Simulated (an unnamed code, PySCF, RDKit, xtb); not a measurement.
# Solving CH2MgS, step by step, part 2 of 3

Given the formula CH2MgS and nothing else, which arrangement of the atoms is the most stable in the gas at 1000 K, and what are its properties?

xtb, the unnamed code and PySCF; isolated molecules.

**6. Relaxing the best candidates**

5 candidates are relaxed at BLYP-D3(BJ)/def2-SVP (chosen among the lowest in one piece, with other spins of them); 1 did not finish. The first, c724a:

run.py

```python
from pyscf import gto, dft
from pyscf.geomopt.geometric_solver import kernel as optimise

mol = gto.M(
    atom=[
    ('C', (2.064510, 0.354828, 0.817376)),
    ('Mg', (0.667759, 0.185768, 2.367585)),
    ('S', (0.709894, 0.775107, -0.051534)),
    ('H', (-0.324783, 0.040728, 3.572036)),
    ('H', (2.956718, 0.376795, 0.176766)),
],
    basis='def2-svp',
    max_memory=1860,
    verbose=3,
)

mf = dft.RKS(mol)
mf.xc = 'blyp'
mf = mf.density_fit(auxbasis='def2-universal-jkfit')
mf.grids.level = 4
mf.max_cycle = 100
mf.disp = 'd3bj'
mf.conv_tol = 1e-10
converged, mol_eq = optimise(mf, maxsteps=100, convergence_set='GAU_TIGHT')
print('converged:', converged)
print(mol_eq.tostring())

mf.reset(mol_eq)
mol = mol_eq
mf.kernel()
if not mf.converged:
    mf = mf.newton().run(mf.mo_coeff, mf.mo_occ)
energy = mf.e_tot
print(f'total energy: {energy:.8f} hartree')
```

Command:

```bash
$ OMP_NUM_THREADS=1 python run.py
```

Log:

```text
#|     Arguments passed to driver run_optimizer():      |#
convergence_set           GAU_TIGHT
maxiter                   100
----------------------------------------------------------
Custom engine selected.
Bonds will be generated from interatomic distances less than 1.20 times sum of covalent radii
15 internal coordinates being used (instead of 15 Cartesians)
Internal coordinate system (atoms numbered from 1):
Distance 1-2
Distance 1-3
Distance 1-5
Distance 2-3
Distance 2-4
Angle 3-1-5
Angle 3-2-4
Angle 1-3-2
LinearAngleX 2-1-5
LinearAngleY 2-1-5
LinearAngleX 1-2-4
LinearAngleY 1-2-4
Out-of-Plane 1-2-3-5
Out-of-Plane 2-1-3-4
Dihedral 5-1-3-2
Dihedral 4-2-3-1
Translation-X 1-5
Translation-Y 1-5
Translation-Z 1-5
Rotation-A 1-5
Rotation-B 1-5
Rotation-C 1-5
> ===== Optimization Info: ====
> Job type: Energy minimization
> Maximum number of optimization cycles: 100
> Initial / maximum trust radius (Angstrom): 0.100 / 0.300
> Convergence Criteria:
> Will converge when all 5 criteria are reached:
>  |Delta-E| < 1.00e-06
>  RMS-Grad  < 1.00e-05
>  Max-Grad  < 1.50e-05
>  RMS-Disp  < 4.00e-05
>  Max-Disp  < 6.00e-05
> === End Optimization Info ===

Geometry optimization cycle 1
Cartesian coordinates (Angstrom)
 Atom        New coordinates             dX        dY        dZ
   C   2.064510   0.354828   0.817376    0.000000  0.000000  0.000000
  Mg   0.667759   0.185768   2.367585    0.000000  0.000000  0.000000
   S   0.709894   0.775107  -0.051534    0.000000  0.000000  0.000000
   H  -0.324783   0.040728   3.572036    0.000000  0.000000 -0.000000
   H   2.956718   0.376795   0.176766   -0.000000  0.000000  0.000000

WARN: Mole.unit (angstrom) is changed to Bohr

converged SCF energy = -637.291658422755
--------------- DFRKS_Scanner gradients ---------------
         x                y                z
0 C    -0.0068612707     0.0017370595    -0.0028325106
1 Mg    -0.0150496223    -0.0016011884     0.0158130004
2 S     0.0164456750    -0.0055521545     0.0123906512
3 H     0.0164344437     0.0032120492    -0.0232211048
4 H    -0.0109753356     0.0022042384    -0.0021588445
----------------------------------------------
cycle 1: E = -637.291658423  dE = -637.292  norm(grad) = 0.0440641
Step    0 : Gradient = 1.971e-02/2.863e-02 (rms/max) Energy = -637.2916584228
Hessian Eigenvalues: 4.97286e-02 4.99998e-02 5.00000e-02 ... 1.60000e-01 3.38386e-01 3.94320e-01

Geometry optimization cycle 2
Cartesian coordinates (Angstrom)
 Atom        New coordinates             dX        dY        dZ
   C   2.069546   0.361930   0.785336    0.005036  0.007102 -0.032040
  Mg   0.667850   0.190546   2.348432    0.000091  0.004778 -0.019153
   S   0.693598   0.788242  -0.094796   -0.016296  0.013135 -0.043262
   H  -0.360391   0.024839   3.658626   -0.035608 -0.015889  0.086590
   H   3.003818   0.367669   0.185096    0.047100 -0.009126  0.008330
converged SCF energy = -637.296263722617
--------------- DFRKS_Scanner gradients ---------------
         x                y                z
0 C     0.0013623688    -0.0006509230     0.0017453535
1 Mg    -0.0012230474     0.0001772010     0.0000347855
2 S     0.0005544411    -0.0010903283     0.0041017209
3 H     0.0009116739     0.0007684818    -0.0036801168
4 H    -0.0016113499     0.0007951681    -0.0022082123
----------------------------------------------
cycle 2: E = -637.296263723  dE = -0.0046053  norm(grad) = 0.00694584
Step    1 : Displace = 5.512e-02/9.492e-02 (rms/max) Trust = 1.000e-01 (=) Grad = 3.106e-03/4.280e-03 (rms/max) E (change) = -637.2962637226 (-4.605e-03) Quality = 1.124
Hessian Eigenvalues: 4.97285e-02 4.99998e-02 5.00000e-02 ... 1.63266e-01 3.39522e-01 3.99047e-01

Geometry optimization cycle 3
Cartesian coordinates (Angstrom)
 Atom        New coordinates             dX        dY        dZ
   C   2.059439   0.365780   0.776304   -0.010107  0.003850 -0.009032
  Mg   0.661300   0.193208   2.342004   -0.006550  0.002662 -0.006428
   S   0.695693   0.795520  -0.125698    0.002095  0.007278 -0.030902
   H  -0.353656   0.016964   3.686443    0.006735 -0.007876  0.027817
   H   3.012034   0.361780   0.204071    0.008216 -0.005889  0.018975
converged SCF energy = -637.296704374965
--------------- DFRKS_Scanner gradients ---------------
         x                y                z
0 C     0.0024646698    -0.0007831986     0.0016105222
1 Mg     0.0006299288     0.0002846723    -0.0015488225
2 S    -0.0016080931    -0.0001749111     0.0017197609
3 H    -0.0010233258     0.0002744797    -0.0004782162
4 H    -0.0004718926     0.0003986213    -0.0013100679
----------------------------------------------
cycle 3: E = -637.296704375  dE = -0.000440652  norm(grad) = 0.00460236
Step    2 : Displace = 2.300e-02/3.190e-02 (rms/max) Trust = 1.414e-01 (+) Grad = 2.058e-03/3.047e-03 (rms/max) E (change) = -637.2967043750 (-4.407e-04) Quality = 1.457
Hessian Eigenvalues: 4.51480e-02 4.97292e-02 4.99998e-02 ... 1.71460e-01 3.39767e-01 4.19535e-01

Geometry optimization cycle 4
Cartesian coordinates (Angstrom)
 Atom        New coordinates             dX        dY        dZ
   C   2.041872   0.370504   0.768669   -0.017567  0.004724 -0.007636
  Mg   0.650381   0.196670   2.335269   -0.010919  0.003463 -0.006735
   S   0.703273   0.804093  -0.165230    0.007579  0.008573 -0.039531
   H  -0.334992   0.007711   3.712557    0.018664 -0.009252  0.026114
   H   3.015273   0.354314   0.232690    0.003239 -0.007467  0.028619
converged SCF energy = -637.296959590465
--------------- DFRKS_Scanner gradients ---------------
         x                y                z
[... 18 lines left out ...]
converged SCF energy = -637.297027219264
[... 20 lines left out ...]
converged SCF energy = -637.297041777485
[... 20 lines left out ...]
converged SCF energy = -637.297042606378
[... 20 lines left out ...]
converged SCF energy = -637.297042747889
[... 20 lines left out ...]
converged SCF energy = -637.297042911339
[... 20 lines left out ...]
converged SCF energy = -637.297043045675
[... 20 lines left out ...]
converged SCF energy = -637.297043097742
[... 20 lines left out ...]
converged SCF energy = -637.297043107471
[... 20 lines left out ...]
converged SCF energy = -637.297043107538
[... 6 lines left out ...]
4 H    -0.0000025966    -0.0000024425    -0.0000027870
----------------------------------------------
cycle 13: E = -637.297043108  dE = -6.74163e-11  norm(grad) = 5.03961e-05
Step   12 : Displace = 1.273e-04/1.493e-04 (rms/max) Trust = 3.000e-01 (=) Grad = 2.254e-05/3.889e-05 (rms/max) E (change) = -637.2970431075 (-6.742e-11) Quality = 0.005
Hessian Eigenvalues: 3.32406e-03 1.98811e-02 3.86635e-02 ... 1.95348e-01 3.39754e-01 4.29490e-01

Geometry optimization cycle 14
Cartesian coordinates (Angstrom)
 Atom        New coordinates             dX        dY        dZ
   C   2.031632   0.372905   0.771903    0.000196  0.000004  0.000192
  Mg   0.637594   0.200103   2.333226    0.000170 -0.000019  0.000152
   S   0.718125   0.808393  -0.188739    0.000273 -0.000020  0.000103
   H  -0.311635   0.002528   3.720902   -0.000105  0.000047 -0.000042
   H   3.017678   0.349169   0.260200    0.000250 -0.000003  0.000296
converged SCF energy = -637.297043114236
--------------- DFRKS_Scanner gradients ---------------
         x                y                z
0 C    -0.0000187549     0.0000037824    -0.0000108406
1 Mg     0.0000038478     0.0000069128    -0.0000348102
2 S     0.0000081350    -0.0000029190     0.0000138938
3 H    -0.0000044693    -0.0000050964     0.0000213225
4 H    -0.0000018681    -0.0000028264    -0.0000012760
----------------------------------------------
cycle 14: E = -637.297043114  dE = -6.69763e-09  norm(grad) = 5.0392e-05
Step   13 : Displace = 6.607e-05/1.195e-04 (rms/max) Trust = 6.367e-05 (-) Grad = 2.254e-05/3.570e-05 (rms/max) E (change) = -637.2970431142 (-6.698e-09) Quality = 0.506
Hessian Eigenvalues: 1.35154e-03 1.93846e-02 3.18885e-02 ... 1.53916e-01 3.39596e-01 4.19603e-01

Geometry optimization cycle 15
Cartesian coordinates (Angstrom)
 Atom        New coordinates             dX        dY        dZ
   C   2.031755   0.372899   0.772017    0.000122 -0.000006  0.000114
  Mg   0.637692   0.200084   2.333337    0.000098 -0.000019  0.000110
   S   0.718250   0.808376  -0.188652    0.000125 -0.000017  0.000087
   H  -0.311705   0.002567   3.720834   -0.000070  0.000039 -0.000068
   H   3.017799   0.349177   0.260312    0.000121  0.000008  0.000112
converged SCF energy = -637.297043119955
--------------- DFRKS_Scanner gradients ---------------
         x                y                z
0 C    -0.0000123359     0.0000021976    -0.0000083678
1 Mg    -0.0000015596     0.0000047602    -0.0000225422
2 S     0.0000034859    -0.0000012073     0.0000098236
3 H    -0.0000000170    -0.0000034248     0.0000118103
4 H    -0.0000026833    -0.0000024785    -0.0000024396
----------------------------------------------
cycle 15: E = -637.29704312  dE = -5.71936e-09  norm(grad) = 3.22628e-05
Step   14 : Displace = 6.470e-05/9.226e-05 (rms/max) Trust = 6.367e-05 (=) Grad = 1.443e-05/2.309e-05 (rms/max) E (change) = -637.2970431200 (-5.719e-09) Quality = 0.515
Hessian Eigenvalues: 1.15804e-03 2.26642e-02 3.23124e-02 ... 1.55418e-01 3.39293e-01 3.83719e-01

Geometry optimization cycle 16
Cartesian coordinates (Angstrom)
 Atom        New coordinates             dX        dY        dZ
   C   2.031936   0.372892   0.772187    0.000182 -0.000007  0.000170
  Mg   0.637817   0.200067   2.333472    0.000125 -0.000017  0.000135
   S   0.718461   0.808354  -0.188546    0.000211 -0.000022  0.000106
   H  -0.311799   0.002612   3.720777   -0.000094  0.000045 -0.000057
   H   3.017992   0.349184   0.260506    0.000193  0.000007  0.000194
converged SCF energy = -637.297043123909
--------------- DFRKS_Scanner gradients ---------------
         x                y                z
0 C    -0.0000057874     0.0000003662    -0.0000052352
1 Mg    -0.0000049310     0.0000028275    -0.0000126364
2 S    -0.0000011724     0.0000006800     0.0000050580
3 H     0.0000025918    -0.0000021021     0.0000048411
4 H    -0.0000038085    -0.0000019353    -0.0000037614
----------------------------------------------
cycle 16: E = -637.297043124  dE = -3.95335e-09  norm(grad) = 1.8639e-05
Step   15 : Displace = 6.503e-05/9.778e-05 (rms/max) Trust = 6.367e-05 (=) Grad = 8.336e-06/1.386e-05 (rms/max) E (change) = -637.2970431239 (-3.953e-09) Quality = 0.318
Hessian Eigenvalues: 1.07764e-03 2.38279e-02 3.29438e-02 ... 1.57921e-01 3.39244e-01 3.73802e-01

Geometry optimization cycle 17
Cartesian coordinates (Angstrom)
 Atom        New coordinates             dX        dY        dZ
   C   2.032218   0.372887   0.772456    0.000281 -0.000005  0.000269
  Mg   0.637991   0.200055   2.333651    0.000175 -0.000012  0.000179
   S   0.718825   0.808323  -0.188404    0.000365 -0.000031  0.000142
   H  -0.311925   0.002670   3.720737   -0.000126  0.000057 -0.000040
   H   3.018318   0.349185   0.260860    0.000325  0.000001  0.000354
converged SCF energy = -637.297043127313
--------------- DFRKS_Scanner gradients ---------------
         x                y                z
0 C    -0.0000037763    -0.0000000649    -0.0000049505
1 Mg    -0.0000050825     0.0000014692    -0.0000070489
2 S    -0.0000024017     0.0000012857     0.0000033726
3 H     0.0000028369    -0.0000012552     0.0000012621
4 H    -0.0000046772    -0.0000016169    -0.0000044091
----------------------------------------------
cycle 17: E = -637.297043127  dE = -3.40378e-09  norm(grad) = 1.37983e-05
Step   16 : Displace = 6.379e-05/1.049e-04 (rms/max) Trust = 6.367e-05 (=) Grad = 6.171e-06/8.813e-06 (rms/max) E (change) = -637.2970431273 (-3.404e-09) Quality = 0.204
Hessian Eigenvalues: 8.71665e-04 2.58762e-02 3.54555e-02 ... 1.59540e-01 3.39461e-01 3.70370e-01

Geometry optimization cycle 18
Cartesian coordinates (Angstrom)
 Atom        New coordinates             dX        dY        dZ
   C   2.032439   0.372884   0.772672    0.000221 -0.000003  0.000216
  Mg   0.638114   0.200052   2.333779    0.000122 -0.000003  0.000128
   S   0.719123   0.808300  -0.188301    0.000298 -0.000023  0.000103
   H  -0.312011   0.002709   3.720723   -0.000086  0.000040 -0.000015
   H   3.018581   0.349183   0.261155    0.000263 -0.000002  0.000295
converged SCF energy = -637.297043129231
--------------- DFRKS_Scanner gradients ---------------
         x                y                z
0 C    -0.0000036688    -0.0000003987    -0.0000038492
1 Mg    -0.0000043580     0.0000007509    -0.0000047310
2 S    -0.0000033257     0.0000017940     0.0000018863
3 H     0.0000025118    -0.0000009035     0.0000000300
4 H    -0.0000042527    -0.0000014404    -0.0000051472
----------------------------------------------
cycle 18: E = -637.297043129  dE = -1.91858e-09  norm(grad) = 1.1916e-05
Step   17 : Displace = 3.454e-05/5.962e-05 (rms/max) Trust = 3.183e-05 (-) Grad = 5.329e-06/6.830e-06 (rms/max) E (change) = -637.2970431292 (-1.919e-09) Quality = 0.154
Hessian Eigenvalues: 8.71665e-04 2.58762e-02 3.54555e-02 ... 1.59540e-01 3.39461e-01 3.70370e-01
Converged! =D

converged: True
C           2.03243877        0.37288437        0.77267153
Mg          0.63811394        0.20005151        2.33377904
S           0.71912304        0.80829985       -0.18830097
H          -0.31201071        0.00270926        3.72072255
H           3.01858073        0.34918318        0.26115504
converged SCF energy = -637.297043129227
total energy: -637.29704313 hartree
```

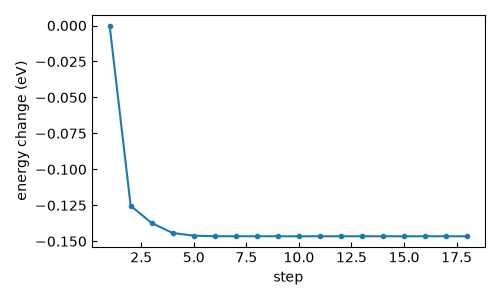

Energy along the run, all evaluated steps.

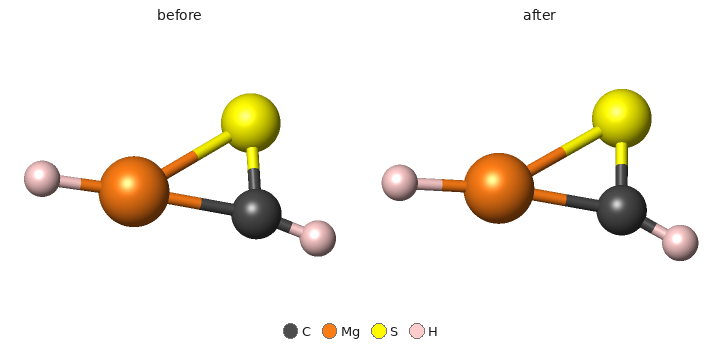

Before and after, at one scale.

After the run. Bond lengths: C1–Mg2 2.100 Å, C1–S3 1.685 Å, Mg2–S3 2.596 Å, Mg2–H4 1.693 Å, C1–H5 1.111 Å. Angles: C1–Mg2–S3 40.3°, Mg2–C1–S3 85.9°, C1–S3–Mg2 53.8°, C1–Mg2–H4 172.4°, S3–Mg2–H4 147.2°, Mg2–C1–H5 158.4°, S3–C1–H5 115.8°.

**7. After refinement**

| label | spin | r2SCAN-D4/def2-SVP (kcal/mol) | BLYP-D3(BJ)/def2-SVP, relaxed (kcal/mol) | note |
| --- | --- | --- | --- | --- |
| c865a | singlet | 2.1 | 0.0 | fell apart ([CH2][S].[Mg] ‡) |
| c724a | singlet | 0.0 | 4.3 |  |
| c129t | triplet | 16.0 | 4.5 | rearranged to [CH2][S][Mg] |
| c129 | singlet | 2.0 | 11.7 |  |

‡ marks the bonded skeleton alone, with all bonds drawn single: no Lewis structure was assigned that passes a check against the bond lengths.

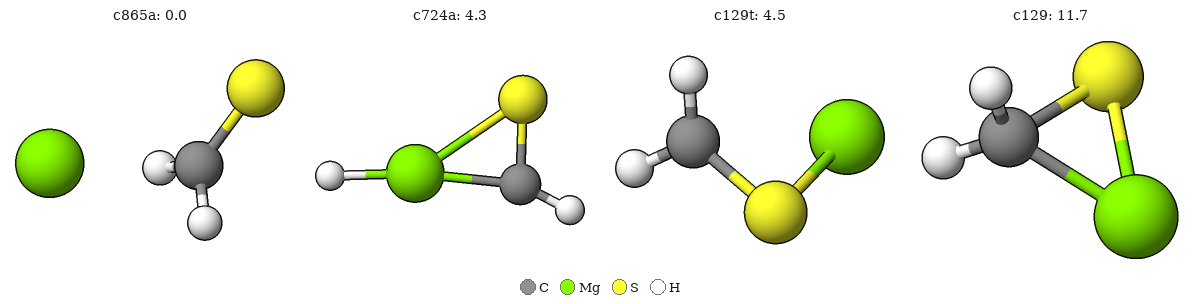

The relaxed structures, with energies at BLYP-D3(BJ)/def2-SVP in kcal/mol.

**8. Are they minima? Harmonic frequencies**

The lowest few in one piece go on as finalists (c865a drops out). Harmonic vibrations at BLYP-D3(BJ)/def2-SVP test each finalist and give the zero-point energy and the thermal terms. The first, c724a:

input.yaml

```yaml
crystal:
  periodic: [false, false, false]
  atoms:
    - {symbol: C, position_ang: [2.032439, 0.372884, 0.772672]}
    - {symbol: Mg, position_ang: [0.638114, 0.200052, 2.333779]}
    - {symbol: S, position_ang: [0.719123, 0.808300, -0.188301]}
    - {symbol: H, position_ang: [-0.312011, 0.002709, 3.720723]}
    - {symbol: H, position_ang: [3.018581, 0.349183, 0.261155]}
basis:
  gaussian: {orbitals: def2-SVP}
hamiltonian: {xc: {name: BLYP}, dispersion: d3bj}
scf: {lower_state_search: off}
phonons: {}
```

Command:

```bash
$ dft run input.yaml --threads 1 --pin off --max-ram 2610MiB --events-out events.jsonl --progress --plain --runs-dir runs
```

Log (excerpt; [...] marks lines left out):

```text
Warning: RAYON_NUM_THREADS=1 ignored (pool sized by the plan → 1); use --threads N
Functional definition: BLYP
  name "BLYP"
[...]
658 factors; their error is unknown
[...]
mean field -17341.50533864 eV, -637.2885667007 hartree, gradient 4.5e-7 eV, S^2 0.000000; 0 other end points of the search recorded, 0 dependent functions left out
[...]
reference -17341.50565569 eV, -637.2885783518 hartree; 18, 18 occupied and 42, 42 virtual orbitals, 658 factors
[...]
Atom 3 at    -0.312011     0.002709     3.720723 Å, force     0.001147     0.000208    -0.001475 eV/Å
Atom 4 at     3.018581     0.349183     0.261155 Å, force    -0.001191     0.000180     0.000717 eV/Å
Dipole moment:     0.242163    -0.008834    -0.113216 e Å
Vibrations: 195.43 343.45 357.41 542.52 662.85 920.11 1076.05 1612.82 2978.69 cm⁻¹, zero-point energy 0.538670 eV
Checks for a lower state left out: stability, starts, cluster_reference, orbital_swaps, neighbouring_geometries, increment
```

Run time: 26 s. Hardware: 1 thread of Arm Neoverse V1, shared host.

**9. Zero-point energy and free-energy terms**

At 1000 K and 1 atm, ideal gas, rigid rotor and harmonic oscillator:

| label | SMILES | spin | point group | lowest mode (cm⁻¹) | zero-point (kcal/mol) | G − E (kcal/mol) |
| --- | --- | --- | --- | --- | --- | --- |
| c724a | [CH]1[MgH][S]1 ‡ | singlet | Cs | 195 | 12.4 | -62.1 |
| c129t | [CH2][S][Mg] | triplet | C1 | 74 | 14.9 | -65.7 |
| c129 | [CH2]1[Mg][S]1 | singlet | Cs | 253 | 15.3 | -57.7 |

Chiral structures get −RT ln 2 for their mirror image.

‡ marks the bonded skeleton alone, with all bonds drawn single: no Lewis structure was assigned that passes a check against the bond lengths.

**10. Last filter: a higher level**

Each finalist gets a single point at CCSD(T)/def2-TZVPP.

c724a, CCSD(T)/def2-TZVPP:

input.yaml, as its differences from that of step 8:

```diff
@@ -9,5 +9,3 @@
 basis:
-  gaussian: {orbitals: def2-SVP}
-hamiltonian: {xc: {name: BLYP}, dispersion: d3bj}
-scf: {lower_state_search: off}
-phonons: {}
+  gaussian: {orbitals: def2-TZVPP}
+correlation: {method: ccsd_t, frozen_orbitals: {Mg: 1, C: 1, S: 5, H: 0}}
```

Command:

```bash
$ dft run input.yaml --threads 1 --pin off --max-ram 2610MiB --events-out events.jsonl --progress --plain --runs-dir runs
```

Log (excerpt; [...] marks lines left out):

```text
Warning: RAYON_NUM_THREADS=1 ignored (pool sized by the plan → 1); use --threads N
Functional definition: HF
  name "HF"
[...]
860 factors; integrals over basis functions are off by at most 1.1e-3 eV
[...]
mean field -17310.49245899 eV, -636.1488643945 hartree, gradient 2.9e-6 eV, S^2 0.000000; 0 other end points of the search recorded, 0 dependent functions left out; unrestricted orbitals would lower it
7 core orbitals not correlated: weight in the atoms' cores, before any rotation towards them, 1.000 or more for the frozen orbitals, at most 0.000 for the correlated occupied ones
reference -17310.49245899 eV, -636.1488643945 hartree; 11, 11 occupied and 115, 115 virtual orbitals, 860 factors
second order -14.41879870 eV of doubles, -0.00000000 eV of singles
cycle   1  -14.87767254 eV  change   -4.6e-1 eV  update   1.0e-1
[...]
cycle  10  -15.37402607 eV  change    2.2e-5 eV  update   1.8e-5
perturbative correction -0.61573695 eV, -0.0226279157 hartree
Total energy: -17326.48222201 eV, -636.7364773473 hartree
```

Wall time 26 s (1 thread of Arm Neoverse V1, shared host); peak memory 0.72 GiB.

**11. c129t at CCSD(T)/def2-TZVPP**

input.yaml

```yaml
crystal:
  periodic: [false, false, false]
  atoms:
    - symbol: C
      position_ang: [0.632433, -0.171438, 0.110734]
    - symbol: Mg
      position_ang: [-0.942946, 1.114426, -1.647947]
    - symbol: S
      position_ang: [-0.578373, -1.107405, -0.769956]
    - symbol: H
      position_ang: [1.634753, -0.005952, -0.320976]
    - symbol: H
      position_ang: [0.526129, -0.037874, 1.200477]
basis:
  gaussian:
    orbitals: def2-TZVPP
magnetization:
  spin_polarized: true
  initial_magnetization: 2
correlation:
  method: ccsd_t
  frozen_orbitals: {Mg: 1, C: 1, S: 5, H: 0}
scf:
  omitted_lower_state_checks: [cluster_reference]
```

Command:

```bash
$ dft run input.yaml --threads 1 --pin off --max-ram 2610MiB --events-out events.jsonl --progress --plain --runs-dir runs
```

Log (excerpt; [...] marks lines left out):

```text
Warning: RAYON_NUM_THREADS=1 ignored (pool sized by the plan → 1); use --threads N
[... 2 set-up lines as earlier in the session ...]
[...]
864 factors; integrals over basis functions are off by at most 1.2e-3 eV
[...]
mean field -17311.27387006 eV, -636.1775807220 hartree, gradient 8.9e-6 eV, S^2 2.025465; 1 other end points of the search recorded, 0 dependent functions left out
7 core orbitals not correlated: weight in the atoms' cores, before any rotation towards them, 1.000 or more for the frozen orbitals, at most 0.000 for the correlated occupied ones
reference -17311.27387006 eV, -636.1775807220 hartree; 12, 10 occupied and 114, 116 virtual orbitals, 864 factors
second order -13.69700310 eV of doubles, -0.00000000 eV of singles
cycle   1  -14.26243076 eV  change   -5.7e-1 eV  update   8.3e-2
[...]
cycle  13  -14.65632618 eV  change   -4.4e-6 eV  update   1.1e-5
perturbative correction -0.52942212 eV, -0.0194559041 hartree
Total energy: -17326.45961836 eV, -636.7356466787 hartree
Checks for a lower state left out: cluster_reference
```

It took 1.9 min on 1 thread of Arm Neoverse V1, shared host; peak memory 1.7 GiB.

For c724a, c129 the log finds that unrestricted Hartree-Fock orbitals lie lower, a sign to watch the closed-shell reference there.

(Continued in part 3 of 3.)
